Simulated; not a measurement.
**HoPd3: density, localisation and related maps**

```
Ho Pd
1.0
     4.06200    0.00000    0.00000
     0.00000    4.06200    0.00000
     0.00000    0.00000    4.06200
Ho Pd
1 3
Direct
  0.00000 0.00000 0.00000
  0.00000 0.50000 0.50000
  0.50000 0.50000 0.00000
  0.50000 0.00000 0.50000
```

Space group Pm-3m; started from the AuCu3 prototype; computed pressure about 6 GPa in this cell; the SCF solution may not be the lowest one; Hubbard U of 7 eV on Ho f only; spin-polarised.

Method: DFT PBE+U, scalar-relativistic, plane waves, PAW.

The density is the valence pseudo-density of a PAW calculation; it isn't the true density close to the nuclei.

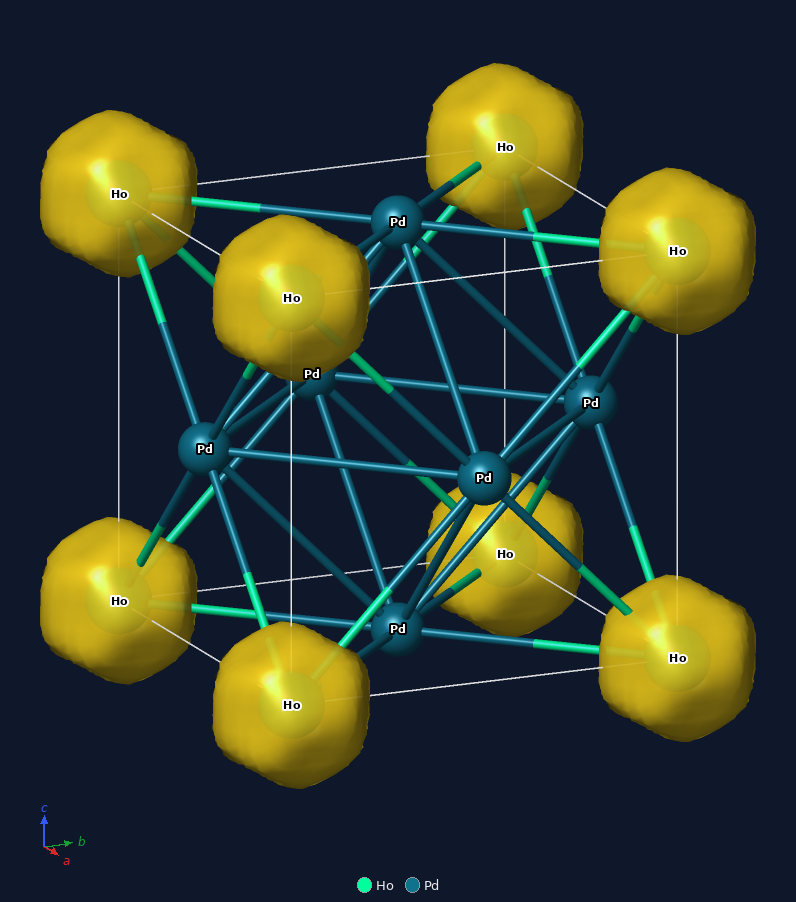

Figure 1. Isosurfaces of the magnetisation density (up minus down) at +0.3 (yellow) and −0.3 e/Å³ (cyan), seen at an oblique angle. Sticks mark near contacts.

**Where is the spin, and how is it ordered?**

The spin density sits on Ho: +4.0 μB in one cell of 4 atoms: parallel moments, as they must be, since the calculation's own cell holds one magnetic site. The cell of the calculation (4 atoms) carries 4.0 μB of net spin moment. Only one sign reaches the isovalue.

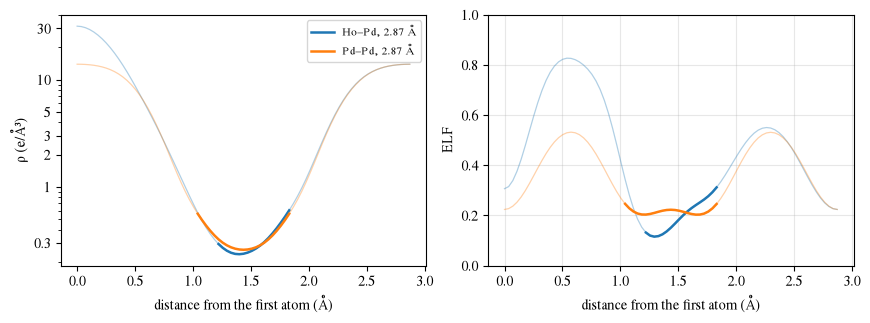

Figure 2. Valence charge density (pseudo) and ELF along straight lines between neighbouring atoms. Thin, pale parts lie inside the atomic spheres.

**What can be read from the curves?**

Ho–Pd (2.87 Å): ρ at the midpoint is about 0.24 e/Å³; the ELF is about 0.15 at the midpoint (no localised pair shows between them).
Pd–Pd (2.87 Å): ρ at the midpoint is about 0.26 e/Å³; the ELF is about 0.20 at the midpoint; no shared electron pair shows on this line.

Cost: the PBE+U single point behind this (4 atoms in its input) took 20 s of wall time on 4 threads of Arm Neoverse V1, with a peak memory of 0.87 GiB. Launch command: `dft run input.yaml --threads 4 --pin off --max-ram 9216MiB --backend cpu --events-out ev --progress --plain --runs-dir out`. The host was shared, so the time is rough. The program was a development build.
